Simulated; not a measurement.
# 1T-PbClBr monolayer in a perpendicular field

What dipole does a perpendicular field induce in the 1T-PbClBr monolayer, and does the gap follow? A positive field points along +c.

Main program and level: unnamed code; plane-wave DFT, PBE-D3(BJ), built-in PAW.

## 1. Set-up

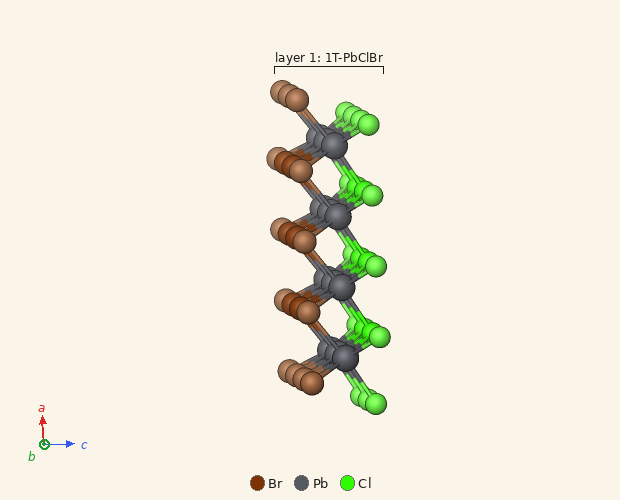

Start, viewed from the side, with the c axis across the page; bromine brown, lead dark grey, chlorine green. 3×2×1 cells are drawn. Some periodic images of atoms are drawn too.

The cell holds 3 atoms: 1 Br, 1 Pb and 1 Cl. Its edges and angles: a = 3.500 Å, b = 3.500 Å, c = 36.992 Å, α = 90.0°, β = 90.0°, γ = 120.0°. Vacuum lies along c.

## 2. Relaxation

The starting cell is a guess, so the in-plane lattice and the atoms are relaxed first, with the slab cut off from its images along the normal.

Input file input.yaml:

```yaml
crystal:
  lattice:
    - [3.499742, 0.0, 0.0]
    - [-1.749871, 3.0308654787, 0.0]
    - [0.0, 0.0, 36.9918058107]
  atoms:
    - { symbol: Br, position: [0.6666666667, 0.3333333333, 0.459561236] }
    - { symbol: Pb, position: [0.0, 0.0, 0.5040937073] }
    - { symbol: Cl, position: [0.3333333333, 0.6666666667, 0.540438764] }
  periodic: [true, true, false]
kpoints:
  mp_grid: { grid: [12, 12, 1] }
hamiltonian:
  xc: pbe
  dispersion: d3bj
scf:
  occupations: { method: fermi_dirac, width: 0.05 }
  convergence: { dr2_threshold: 1.0e-09 }
relax:
  f_tol: 0.004
  max_steps: 90
  cell: {}
output:
  write_potential: true
  write_density: true
  volumetric_format: npy
```

Launch:

```
> dft run input.yaml --threads 2 --pin off --max-ram 3072MiB --backend cpu --events-out ev --progress --plain --runs-dir out
```

Numbers of over 12 decimals in the logs are rounded to 6 here.

Output:

```text
Warning: relax.cell: scf.convergence.dr2_threshold = 1e-9 eV is looser than the 1.77738787723e-10 eV advised for a relaxation that steers and ends on the stress (1e-10 eV for each atom of the cell: 3, times the square of relax.cell.stress_2d_tol = 0.05 N/m over 13.0 Å (the atoms' height at the walk's start and 5 Å past either face), 3.849e-2 GPa, over a crystal's default 0.05). What an SCF threshold leaves in a stress goes as its square root, and in the free energy as the threshold itself, and one threshold admits the most on a small cell: [figures from the program's tests cut] Set scf.convergence.dr2_threshold to 1.77738787723e-10 eV or tighter. [rest of the remark cut]
Engine: dft, aarch64-unknown-linux-gnu
Pseudopotentials: kind: paw
Pseudopotential: Br, paw, valence charge 7, recommended cutoff 420 eV (normal), Br.paw
Pseudopotential: Pb, paw, valence charge 14, recommended cutoff 420 eV (normal), Pb.paw
Pseudopotential: Cl, paw, valence charge 7, recommended cutoff 420 eV (normal), Cl.paw
Functional definition: PBE
  parameter kappa = 0.804
  parameter beta = 0.066725
  exchange = pbe_x(kappa = kappa, mu = beta*pi^2/3)
  correlation = pbe_c(beta = beta)
Crystal: 3 atoms, lattice volume = 392.381 Å³
Basis set: ecut = 420 eV, 7629 PW (Γ), exchange–correlation on 48×48×500 points (8 copies of the dense FFT grid, shifted against one another)
Bands: 18, of which v1, the nominal top of the filled ones, is band 14 counted from 1 (13 counted from 0)
Symmetry: 6 space group operations
Space group: P3m1 (ITA 156), of the structure as read, at distance tolerance 7.3e-5 Å
k-points: 19 of 144 (time reversal used)
Non-local potential: Br, projectors of the file, l = 0: 2, l = 1: 2, l = 2: 2
Non-local potential: Pb, projectors of the file, l = 0: 2, l = 1: 2, l = 2: 2, l = 3: 2
Non-local potential: Cl, projectors of the file, l = 0: 2, l = 1: 2, l = 2: 2
PAW form: soft (Blöchl's): semilocal exchange-correlation on the pseudo side does not see the compensation charge
PAW one-centre angular grid: Br, 110 points (default); XC on 64 Gauss nodes
PAW one-centre angular grid: Pb, 590 points (default); XC on 64 Gauss nodes
PAW one-centre angular grid: Cl, 110 points (default); XC on 64 Gauss nodes
Initial density: superposition of atomic densities (neutral atoms: chi_scale 0, normalization atom), corrected by the library's trained network
Initial wavefunctions: pseudopotential atomic-orbital guess
Functional: x = pbe(κ = 0.804, μ = 0.219515), c = pbe(β = 0.066725)
SCF iter   1: F=—  HF=-15768.155977 eV  |F-HF|=—  |Δ(HF+E_count)|=         —  Δρ=1.60e-3  dr2=1.94e-2  ethr=1.77e-3  ⟨swp⟩=19.4  Hψ=4283  notcnv=0
preconditioner: auto → Resta (q_TF=auto, 1.757 Å⁻¹)  ε∞=1.4  [insulator: Δε(μ)=2.136 eV  Ē_g=15.571 eV  σ=0.050 eV  W_gap=1.00  n_scr=20 (ndim 8)  ℏωp=9.9 eV  f_vac=0.809  D(μ)=0.00/eV (n_scr^D=0)  ε∞_Penn≈1.4  vacuum switching on, ρ_ref=1.8e-2 e/Å³]
SCF iter   2: F=—  HF=-15768.154964 eV  |F-HF|=—  |Δ(HF+E_count)|=   1.01e-3  Δρ=1.04e-3  dr2=2.12e-2  ethr=6.92e-5  ⟨swp⟩=4.7  Hψ=1217  notcnv=0
SCF iter   3: F=—  HF=-15768.154734 eV  |F-HF|=—  |Δ(HF+E_count)|=   2.30e-4  Δρ=8.62e-4  dr2=1.69e-2  ethr=6.92e-5  ⟨swp⟩=5.0  Hψ=844  notcnv=0
SCF iter   4: F=—  HF=-15768.153183 eV  |F-HF|=—  |Δ(HF+E_count)|=   1.55e-3  Δρ=3.34e-4  dr2=1.10e-3  ethr=6.04e-5  ⟨swp⟩=2.9  Hψ=504  notcnv=0
SCF iter   5: F=—  HF=-15768.153154 eV  |F-HF|=—  |Δ(HF+E_count)|=   2.85e-5  Δρ=9.70e-5  dr2=7.14e-5  ethr=3.92e-6  ⟨swp⟩=3.1  Hψ=759  notcnv=0
SCF iter   6: F=—  HF=-15768.153208 eV  |F-HF|=—  |Δ(HF+E_count)|=   5.41e-5  Δρ=2.87e-5  dr2=3.99e-6  ethr=2.55e-7  ⟨swp⟩=3.5  Hψ=856  notcnv=0
SCF iter   7: F=—  HF=-15768.153209 eV  |F-HF|=—  |Δ(HF+E_count)|=   1.11e-6  Δρ=1.84e-5  dr2=2.46e-6  ethr=1.42e-8  ⟨swp⟩=3.2  Hψ=824  notcnv=0
SCF iter   8: F=—  HF=-15768.153193 eV  |F-HF|=—  |Δ(HF+E_count)|=   1.69e-5  Δρ=8.58e-6  dr2=8.01e-7  ethr=8.78e-9  ⟨swp⟩=2.3  Hψ=636  notcnv=0
SCF iter   9: F=—  HF=-15768.153192 eV  |F-HF|=—  |Δ(HF+E_count)|=   1.60e-7  Δρ=1.88e-6  dr2=3.21e-8  ethr=2.86e-9  ⟨swp⟩=3.1  Hψ=674  notcnv=0
SCF iter  10: F=—  HF=-15768.153192 eV  |F-HF|=—  |Δ(HF+E_count)|=   7.14e-9  Δρ=3.73e-7  dr2=1.01e-9  ethr=1.14e-10  ⟨swp⟩=3.2  Hψ=811  notcnv=0
SCF iter  11: F=-15768.153192 eV  HF=-15768.153192 eV  |F-HF|=3.46e-11  |Δ(HF+E_count)|=  7.28e-11  Δρ=7.89e-8  dr2=4.48e-11  ethr=3.57e-12  ⟨swp⟩=12.7  Hψ=3086  notcnv=0
SCF 1 converged in 11 iterations: F = -15768.153192 eV  dr2 = 4.48e-11
  greatest PAW one-centre occupation: 0.985 electrons in one spin orbital (limit 2), on the Pb atom at site 1 (counted from 0), in its partial waves of l = 2
relax step   1: F+E_penalty+E_count = -15768.15319235 eV  Δ(F+E_penalty+E_count) = +0.000e0 eV  max|allowed force component| = 6.796e0 eV/Å  Δτ_max = 0.0000 Å  P = +32.634 N/m  Ω = 392.381 Å³  fix = [c, alpha, beta]  reactions: c +0.000 N/m  (11 SCF iters, accepted)
Crystal: 3 atoms, lattice volume = 402.806 Å³
Basis set: ecut = 420 eV, 7749 PW (Γ), exchange–correlation on 48×48×500 points (8 copies of the dense FFT grid, shifted against one another)
Initial density: handed on by an earlier stage of this run
Initial wavefunctions: those handed on with the density
iter 1 solved again at ethr=5.34e-4 eV; its pass at ethr=3.10e-3 eV (dr2=1.49e-1 eV) is discarded
SCF iter   1: F=—  HF=-15770.492666 eV  |F-HF|=—  |Δ(HF+E_count)|=         —  Δρ=3.23e-3  dr2=1.47e-1  ethr=5.34e-4  ⟨swp⟩=1.9  Hψ=3169  notcnv=0
preconditioner: auto → Resta (q_TF=auto, 1.749 Å⁻¹)  ε∞=1.4  [insulator: Δε(μ)=2.649 eV  Ē_g=14.901 eV  σ=0.050 eV  W_gap=1.00  n_scr=20 (ndim 8)  ℏωp=9.8 eV  f_vac=0.802  D(μ)=0.00/eV (n_scr^D=0)  ε∞_Penn≈1.4  vacuum switching on, ρ_ref=1.6e-2 e/Å³]
SCF iter   2: F=—  HF=-15770.465943 eV  |F-HF|=—  |Δ(HF+E_count)|=   2.67e-2  Δρ=1.63e-3  dr2=4.96e-2  ethr=5.26e-4  ⟨swp⟩=4.5  Hψ=730  notcnv=0
SCF iter   3: F=—  HF=-15770.459861 eV  |F-HF|=—  |Δ(HF+E_count)|=   6.08e-3  Δρ=9.91e-4  dr2=1.92e-2  ethr=1.77e-4  ⟨swp⟩=4.3  Hψ=788  notcnv=0
SCF iter   4: F=—  HF=-15770.457747 eV  |F-HF|=—  |Δ(HF+E_count)|=   2.11e-3  Δρ=5.94e-4  dr2=9.47e-4  ethr=6.86e-5  ⟨swp⟩=2.6  Hψ=529  notcnv=0
SCF iter   5: F=—  HF=-15770.457984 eV  |F-HF|=—  |Δ(HF+E_count)|=   2.36e-4  Δρ=1.98e-4  dr2=1.57e-4  ethr=3.38e-6  ⟨swp⟩=3.2  Hψ=722  notcnv=0
SCF iter   6: F=—  HF=-15770.458010 eV  |F-HF|=—  |Δ(HF+E_count)|=   2.67e-5  Δρ=5.39e-5  dr2=7.47e-6  ethr=5.59e-7  ⟨swp⟩=2.9  Hψ=662  notcnv=0
SCF iter   7: F=—  HF=-15770.458012 eV  |F-HF|=—  |Δ(HF+E_count)|=   1.34e-6  Δρ=1.07e-5  dr2=3.67e-7  ethr=2.67e-8  ⟨swp⟩=3.5  Hψ=783  notcnv=0
[...]
relax step   5: F+E_penalty+E_count = -15772.54404317 eV  Δ(F+E_penalty+E_count) = -1.933e-1 eV  max|allowed force component| = 2.458e-2 eV/Å  Δτ_max = 0.0452 Å  P = +1.658 N/m  Ω = 523.843 Å³  energy of the carried Pulay correction = -2.915e-3 eV  fix = [c, alpha, beta]  reactions: c +0.000 N/m  (9 SCF iters, accepted)
relax step   6: F+E_penalty+E_count = -15772.60683579 eV  Δ(F+E_penalty+E_count) = -6.279e-2 eV  max|allowed force component| = 1.160e-1 eV/Å  Δτ_max = 0.0781 Å  P = -0.209 N/m  Ω = 569.260 Å³  energy of the carried Pulay correction = -3.740e-3 eV  fix = [c, alpha, beta]  reactions: c -0.000 N/m  (9 SCF iters, accepted)
relax step   7: F+E_penalty+E_count = -15772.60853663 eV  Δ(F+E_penalty+E_count) = -1.701e-3 eV  max|allowed force component| = 6.978e-2 eV/Å  Δτ_max = 0.0118 Å  P = -0.117 N/m  Ω = 569.774 Å³  energy of the carried Pulay correction = -3.749e-3 eV  fix = [c, alpha, beta]  reactions: c -0.000 N/m  (7 SCF iters, accepted)
relax step   8: F+E_penalty+E_count = -15772.60940263 eV  Δ(F+E_penalty+E_count) = -8.660e-4 eV  max|allowed force component| = 5.046e-3 eV/Å  Δτ_max = 0.0171 Å  P = +0.003 N/m  Ω = 570.701 Å³  energy of the carried Pulay correction = -3.765e-3 eV  fix = [c, alpha, beta]  reactions: c +0.000 N/m  (8 SCF iters, accepted)
relax step   9: F+E_penalty+E_count = -15772.60940317 eV  Δ(F+E_penalty+E_count) = -5.438e-7 eV  max|allowed force component| = 4.015e-4 eV/Å  Δτ_max = 0.0004 Å  P = -0.000 N/m  Ω = 570.773 Å³  energy of the carried Pulay correction = -3.766e-3 eV  fix = [c, alpha, beta]  reactions: c -0.000 N/m  (5 SCF iters, accepted)
relax step  10: F+E_penalty+E_count = -15772.65819600 eV  Δ(F+E_penalty+E_count) = -4.879e-2 eV  max|allowed force component| = 6.789e-4 eV/Å  Δτ_max = 0.0000 Å  P = +0.742 N/m  Ω = 570.773 Å³  fix = [c, alpha, beta]  reactions: c +0.000 N/m  stress off target by 7.42e-1 N/m on what of the cell is left free  SCF on the basis re-selected at this cell (its energy is not comparable with the rows above)  (8 SCF iters)
relax step  11: F+E_penalty+E_count = -15772.67730938 eV  Δ(F+E_penalty+E_count) = -1.911e-2 eV  max|allowed force component| = 1.195e-2 eV/Å  Δτ_max = 0.0483 Å  P = +0.289 N/m  Ω = 592.916 Å³  energy of the carried Pulay correction = -2.901e-4 eV  fix = [c, alpha, beta]  reactions: c +0.000 N/m  (8 SCF iters, accepted)
relax step  12: F+E_penalty+E_count = -15772.68148386 eV  Δ(F+E_penalty+E_count) = -4.174e-3 eV  max|allowed force component| = 3.706e-3 eV/Å  Δτ_max = 0.0382 Å  P = +0.009 N/m  Ω = 609.158 Å³  energy of the carried Pulay correction = -5.099e-4 eV  fix = [c, alpha, beta]  reactions: c +0.000 N/m  (8 SCF iters, accepted)
iter 1 solved again at ethr=1.47e-6 eV; its pass at ethr=3.10e-3 eV (dr2=4.11e-4 eV) is discarded
SCF iter   1: F=—  HF=-15772.681799 eV  |F-HF|=—  |Δ(HF+E_count)|=         —  Δρ=2.80e-5  dr2=9.05e-7  ethr=1.47e-6  ⟨swp⟩=4.6  Hψ=4223  notcnv=0
eigensolver tolerance schedule: the retry pair's looser diagonalisation over-reported the residual by 452.64 of it (diagonalisation noise at 0.27 of the residual, at the tolerance the schedule requests for it); recorded, not acted on — ethr = c·dr2/N_el stays at c = 1.0e-1
preconditioner: auto → Resta (q_TF=auto, 1.633 Å⁻¹)  ε∞=1.3  [insulator: Δε(μ)=2.984 eV  Ē_g=13.843 eV  σ=0.050 eV  W_gap=1.00  n_scr=18 (ndim 8)  ℏωp=8.0 eV  f_vac=0.812  D(μ)=0.00/eV (n_scr^D=0)  ε∞_Penn≈1.3  vacuum switching on, ρ_ref=1.4e-2 e/Å³]
SCF iter   2: F=—  HF=-15772.681910 eV  |F-HF|=—  |Δ(HF+E_count)|=   1.11e-4  Δρ=1.28e-5  dr2=1.55e-7  ethr=3.23e-9  ⟨swp⟩=3.9  Hψ=1001  notcnv=0
SCF iter   3: F=—  HF=-15772.681940 eV  |F-HF|=—  |Δ(HF+E_count)|=   2.99e-5  Δρ=3.30e-6  dr2=4.85e-8  ethr=5.54e-10  ⟨swp⟩=2.5  Hψ=600  notcnv=0
SCF iter   4: F=—  HF=-15772.681944 eV  |F-HF|=—  |Δ(HF+E_count)|=   3.44e-6  Δρ=1.34e-6  dr2=4.49e-8  ethr=1.73e-10  ⟨swp⟩=3.5  Hψ=693  notcnv=0
SCF iter   5: F=-15772.681945 eV  HF=-15772.681944 eV  |F-HF|=2.12e-7  |Δ(HF+E_count)|=   6.17e-7  Δρ=4.64e-7  dr2=7.97e-10  ethr=3.57e-12  ⟨swp⟩=15.6  Hψ=3394  notcnv=0
SCF 13 converged in 5 iterations: F = -15772.681945 eV  dr2 = 7.97e-10
relax step  13: F+E_penalty+E_count = -15772.68194451 eV  Δ(F+E_penalty+E_count) = -4.607e-4 eV  max|allowed force component| = 3.748e-3 eV/Å  Δτ_max = 0.0000 Å  P = +0.008 N/m  Ω = 609.158 Å³  fix = [c, alpha, beta]  reactions: c +0.000 N/m  stress off target by 7.58e-3 N/m on what of the cell is left free  SCF on the basis re-selected at this cell (its energy is not comparable with the rows above)  (5 SCF iters)
basis re-selected at this cell: Δ(F+E_penalty+E_count) = -4.607e-4 eV, ΔP = -0.002 N/m vs the last step (what re-selecting the basis moved, of the pressure what is left beyond the Pulay correction that the steps carried, after the strain that the cell walked since its last selection, with what the two solves' SCF thresholds leave and, on support functions, any second-order correction that the steps lacked; it is no m [...]
WARN: The output density's exchange-correlation potential varies sharply where the density is thin. Do not read a vacuum level from v_tot or v_xc, or from such a field of the output density. On a cell that repeats whose density bears no net charge and no dipole along the vacuum's axis use v_es (v_loc + v_h of the components); under efield.dipole_correction with no amplitude use v_es + v_field, which holds any externa [...]
SCF converged after 5 iterations
Free energy (F): -15772.681945 eV
Harris-Foulkes:  -15772.681944 eV  (|F-HF|=2.12e-7)
Internal energy: -15772.681945 eV  (E = F + TS)
E sigma→0 (E₀):  -15772.681945 eV
Fermi energy:    -5.604646 eV
--- Per-component energies (eV) ---
  E_band       = -438.102744
  E_kinetic    = 579.307843
  E_local      = -35324.277720  (includes V_loc(G=0)·N_el)
  E_nonlocal   = 448.699418
  E_hartree    = 17276.308714
  E_xc         = -592.278050
  E_vxc        = -357.439725  (∫ρ·V_xc dr)
  E_paw        = -13307.930707  (= ΣΔE_a)
  E_vpaw       = -337.008908  (= ΣTr[D̂ρ^β])
  E_aug_tail   = 0.000136  (compensation charges beyond the density's cutoff)
  E_ewald      = 15147.966415
  E_disp       = -0.477994  (pairwise vdW)
  E_smearing   = -0.000000  (= −TS)
  E_closure    = -0.000000  (closes the sum)
  Σ components = -15772.681945   (vs F -15772.681945, Δ=0.00e0)
--- Forces (eV/Å), atoms counted from 1 ---
  atom   1  Br     0.00000000     0.00000000     0.00256593
  atom   2  Pb     0.00000000     0.00000000     0.00118113
  atom   3  Cl    -0.00000000    -0.00000000    -0.00374844
  max |Σ_I F_I| component: 1.38e-6 eV/Å
--- 2D stress c σ (N/m, compression-positive) ---
        0.007578       0.000000       0.000000
        0.000000       0.007578      -0.000000
        0.000000      -0.000000       0.000000
  P = ½ c Tr σ = 0.0076 N/m
--- Band table (eV; the first three rows and the last of 19) ---
  k-point 0: bands = [... 10 lower, -8.2885, -7.9451, -7.9451, -7.5987, -4.1849, -2.5156, -2.5156, -0.6128]
  k-point 1: bands = [... 10 lower, -8.2833, -8.0991, -7.9547, -7.4752, -4.0048, -2.6476, -2.4578, -0.4684]
  k-point 2: bands = [... 10 lower, -8.4380, -8.2081, -7.9811, -7.3242, -3.6369, -2.7742, -2.3121, -0.2123]
  k-point 18: bands = [... 10 lower, -9.3051, -8.2501, -8.1267, -7.1691, -2.4273, -2.3090, -1.9070, 1.3129]
--- Relaxed structure (11 steps of the walk, 11 accepted, 2 SCFs on fresh bases) ---
  F+E_penalty+E_count = -15772.68194451 eV   max|allowed force component| = 3.748e-3 eV/Å   (the final SCF, on the basis selected at the relaxed cell)
  cell:  # Å, volume = 609.1576 Å³
    - [4.360605, 0, 0]
    - [-2.180302, 3.776395, 0]
    - [0, 0, 36.9918058107]
  atoms:
    - { symbol: Br, position: [0.666667, 0.333333, 0.456706] }
    - { symbol: Pb, position: [0, 0, 0.503533] }
    - { symbol: Cl, position: [0.333333, 0.666667, 0.543855] }
```

Elapsed: 3.4 min, on 2 threads of Arm Neoverse N1, shared host; peak memory 0.74 GiB; 6.8 min of CPU time.

The steps of the relaxation:

```tsv
step	energy less that of the first step (eV)	largest force component (eV/Å)	volume (Å³)
1	0.0000	6.7960	392.38
2	-2.3048	3.9932	402.81
3	-3.7799	1.0628	439.14
4	-4.1976	0.2908	480.54
5	-4.3909	0.0246	523.84
6	-4.4536	0.1160	569.26
7	-4.4553	0.0698	569.77
8	-4.4562	0.0050	570.70
9	-4.4562	0.0004	570.77
10*	-4.5050	0.0007	570.77
11	-4.5241	0.0120	592.92
12	-4.5283	0.0037	609.16
13*	-4.5288	0.0037	609.16
```

Relaxation steps marked * repeat the geometry before them on a plane-wave basis chosen anew for their cell, so energy and pressure can jump there.

The run keeps the 6 symmetry operations that it works with, so distortions that break them were not tested.

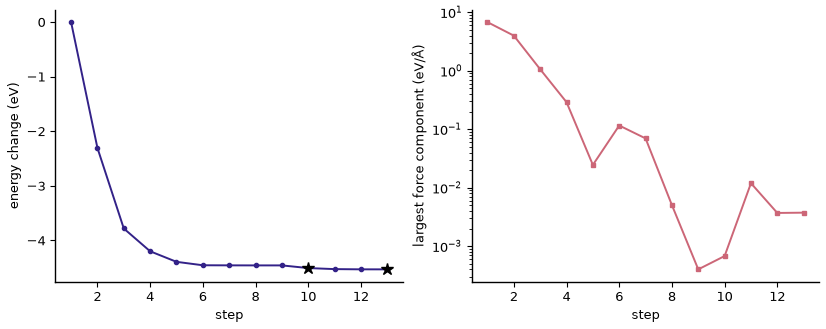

Energy and largest force along the relaxation. Stars mark steps on a basis chosen anew.

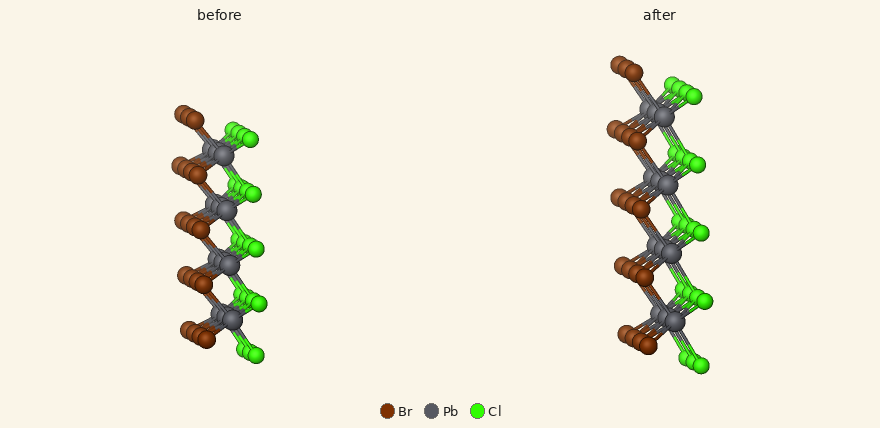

Before and after, at one scale.

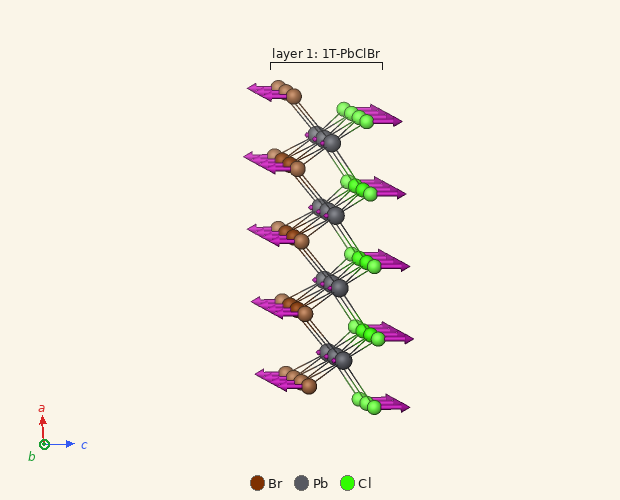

Displacements in the relaxation, exaggerated, measured against the changing cell; the longest in the cell stands for 0.13 Å. 3×2×1 cells are drawn. Some periodic images of atoms are drawn too.

```tsv
cell as run	before	after	change
a (Å)	3.500	4.361	+24.6 %
b (Å)	3.500	4.361	+24.6 %
```

The atoms that moved most (Å, along periodic axes as changes of fractional coordinates times the final cell, across vacuum about the mean position):

```tsv
atom	dx	dy	dz	length
Cl3	0.000	0.000	0.126	0.126
Br1	0.000	0.000	-0.106	0.106
Pb2	0.000	0.000	-0.021	0.021
```

Final coordinates:

```
Br Pb Cl
1.0
     4.36060    0.00000    0.00000
    -2.18030    3.77639    0.00000
     0.00000    0.00000   36.99181
Br Pb Cl
1 1 1
Direct
  0.66667 0.33333 0.45671
  0.00000 0.00000 0.50353
  0.33333 0.66667 0.54385
```

This step gave:

```yaml
gap_on_the_k_mesh: 2.984 eV
```

The lattice constant a goes from 3.500 to 4.361 Å.

(Part 1 of 2 ends here.)

[Logs are printed without paths, hosts, clocks, repeated set-up lines and the standing remarks that a program may print on its own settings, such as how far it seeks lower states.]

[Hosts, paths, dates, database ids (printed as entryN), source tags and the programs' standing remarks are cut or masked in the printed files.]

[Maps of the electrostatic potential energy from the program leave out the sawtooth potential of an applied field or a dipole correction, so their vacuum need not be flat; planar profiles and work functions include it.]
